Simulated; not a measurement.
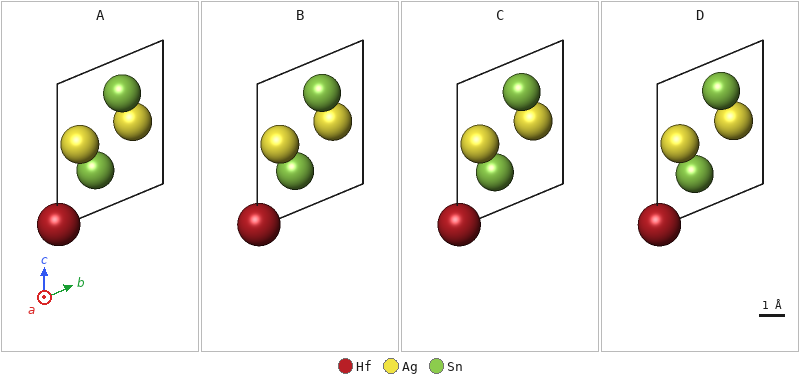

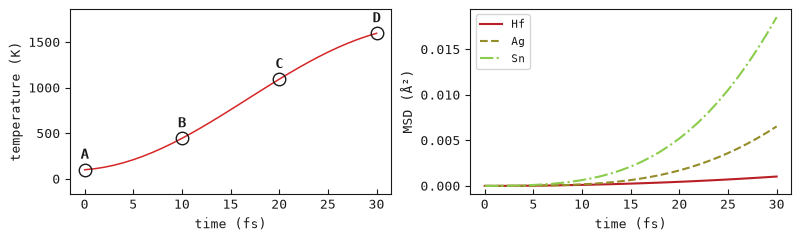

A Born-Oppenheimer molecular dynamics run of a defect cell of composition HfAg2Sn2 (5 atoms in the cell), 30 fs long. Frames (A at 0 fs, B at 10 fs, C at 20 fs, D at 30 fs) and the history of the run. A spheres-only model of the simulation cell, seen along the a axis.

Theory: DFT, PAW plane waves, PBE. Run with plane-wave cutoff 420 eV; k-point mesh 4 × 4 × 3; Fermi-Dirac smearing 0.1 eV; constant energy (NVE); velocities drawn for 100 K; time step 1 fs.

Input
```yaml
crystal:
  lattice:
    - [0.037906, 4.577595, -0.0164]
    - [4.614683, 0.037906, 0.035352]
    - [2.284584, 2.3271, -5.340046]
  atoms:
    - { symbol: Hf, position: [0.974482, 0.012876, 0.018398] }
    - { symbol: Ag, position: [0.747817, 0.212853, 0.51489] }
    - { symbol: Ag, position: [0.215221, 0.712779, 0.52121] }
    - { symbol: Sn, position: [0.323038, 0.360082, 0.289912] }
    - { symbol: Sn, position: [0.63196, 0.613006, 0.748229] }
kpoints:
  mp_grid: { grid: [4, 4, 3] }
magnetization:
  spin_polarized: false
scf:
  occupations: { method: fermi_dirac, width: 0.1 }
hamiltonian:
  pseudopotentials: { kind: paw }
  xc: pbe
basis:
  ecutwfc: 420
md:
  timestep: 1.0
  n_steps: 30
  ensemble: nve
  temperature: 100.0
  initial_velocities: maxwell_boltzmann
  seed: 256250
```

Launched with:
```bash
dft run input.yaml --threads 2 --pin off --max-ram 2560MiB --backend cpu --events-out ev --progress --plain --runs-dir out
```

What do the frames and curves show?

Answer. In the second half of the run the atoms are, in the root-mean-square, this far from where they began (common drift taken out): Sn 0.09 Å, Ag 0.05 Å, Hf 0.02 Å. The run lasts only 30 fs, too short to tell vibration from diffusion. Over the second half the temperature averages 1222 K (spread ±264 K). The starting point lies high in potential energy, and that energy turns into motion. The potential energy is still drifting at the end, so the run hasn't reached equilibrium. The potential energy in the second half lies on average 116 meV per atom below the first frame. The first frame is far from relaxed (forces up to 4.0 eV/Å), so much of the motion is the structure settling.

Limits of the set-up: the periodic images lie only 4.6 Å apart, so the values are limited by the cell's size.

Run time: the run behind this (5 atoms in its input) took 2.1 min (wall time) on 2 threads of Arm Neoverse V1, with a peak memory of 0.53 GiB. The host was shared, and the program was a development build.
